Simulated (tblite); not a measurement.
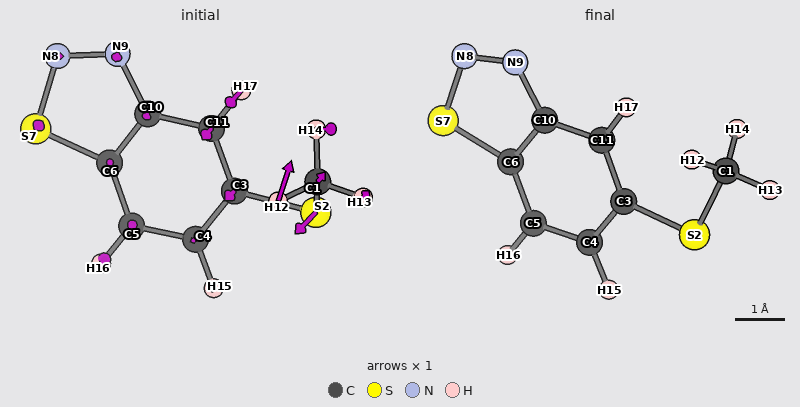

The structure of C₇H₆N₂S₂ before (left) and after (right) a relaxation, at one scale. The purple arrows give the displacements, at their true length.

A ball-and-stick model, seen at a tilt.

Computed with GFN2-xTB geometry optimisation, gas phase (tblite). 

Question: Summarise the run.

Answer: H12 moves most after the best rigid fit: 0.92 Å. Largest moves by element: H 0.92 Å, S 0.83 Å, C 0.52 Å, N 0.30 Å. Near-neighbour distances that change, for instance: N8–N9 1.326 → 1.244 Å, S2–C3 1.805 → 1.763 Å, N9–C10 1.397 → 1.356 Å, C4–C5 1.406 → 1.372 Å. Bond angles that change, for instance: C1–S2–C3 99.6° → 103.9°, S2–C1–H13 108.7° → 105.5°, N8–N9–C10 111.8° → 114.9°. Groups turn about S2–C3 by about 50°. Over 91 geometry steps the energy falls by 9.04 kcal/mol. The run took 0.67 s on 1 thread of Arm Neoverse V2, with other jobs on the host.
